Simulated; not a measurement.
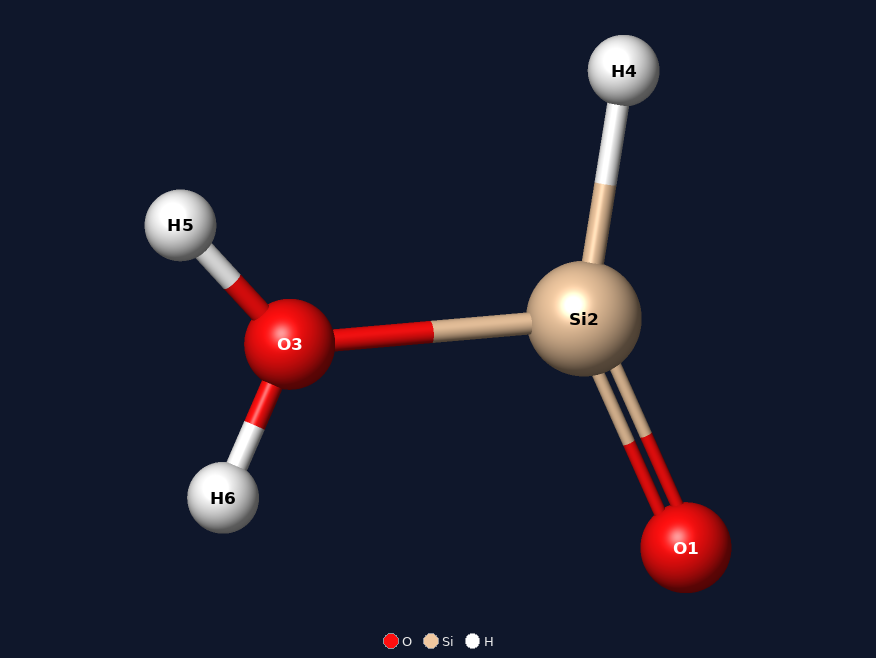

Charge +1, singlet. The computed structure is the end point of a PBE0-D4/def2-TZVP optimisation. No frequency run is at hand to confirm it as a minimum.

Q: Describe the coordination of atom 3.

A: O3 has 3 neighbours (Si2 at 1.78, H5 at 0.97, H6 at 0.98 Å); the arrangement is trigonal planar.

Q: Describe the coordination of atom 2.

A: Si2 has 3 neighbours (O1 at 1.49, O3 at 1.78, H4 at 1.47 Å); the arrangement is trigonal planar.

The PBE0-D4/def2-TZVP relaxation behind this (6 atoms in its input) took 8.5 s (wall time) on 2 threads of Arm Neoverse V2. The host was shared, so the time is rough. The program was a development build.
